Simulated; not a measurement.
# C$_{2}$H$_{2}$···K (SMILES [CH][CH].[K]) (doublet): what the fields show

```xyz
5

C    -2.8790    0.5970    0.9268
C    -2.5655    0.9519   -0.1839
K    -0.2518   -1.7315    0.2681
H    -3.1685    0.2957    1.9091
H    -2.3004    1.2780   -1.1652
```

Geometry: B3LYP/6-31G*.

Level of theory: isolated molecule in a Gaussian basis; Kohn-Sham density functional theory, functional PBE0.

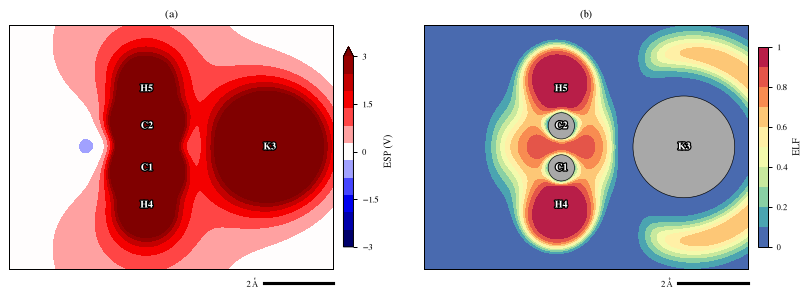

Figure 1. (a) molecular electrostatic potential; (b) ELF on the molecular plane. Grey discs cover the atomic cores in the ELF map.

### What does the map show?

The section cuts through C, K and H sites.

C–C (1.21 Å): the ELF peaks at about 0.85 between the atoms; a multiple bond.
C–H (1.07 Å): the ELF climbs to about 1 towards the hydrogen, as it does in any bond to H: an ordinary covalent bond to hydrogen.

Outside the dense part of the complex the potential is most negative (−0.3 V) near C1 and C2.

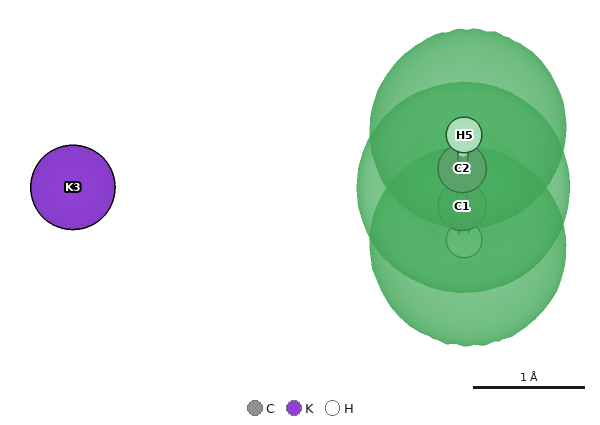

Figure 2. Isosurface of the electron localisation function at 0.8 (green), seen from one side. Core shells and regions of very low density are left out.

### Describe the localisation domains.

The surface consists of one region between bonded C–C atoms (shared pairs) and two regions around hydrogen nuclei.

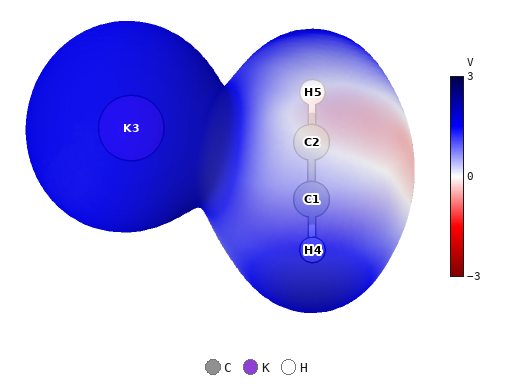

Figure 3. The molecular electrostatic potential painted on the density surface at 0.002 e/bohr³, seen at a tilt; red is negative and blue positive.

### Which sites attract a positive test charge, and which a negative one?

A positive charge is drawn to the negative regions and a negative charge to the positive ones. The most negative region (about −0.4 V) lies over C1 and C2, the most positive (about +2.3 V) over K3 and H5.

### How polar is the complex by this calculation?

Its dipole moment is 2.54 D.

Timing: the run behind this (5 atoms in its input) took 8.7 s (wall time) on one thread of Arm Neoverse V1. Launch command: `dft run input.yaml --threads 1 --pin off --max-ram 2610MiB --events-out events.jsonl --progress --plain --runs-dir runs`. The host was shared, and the program was a development build.
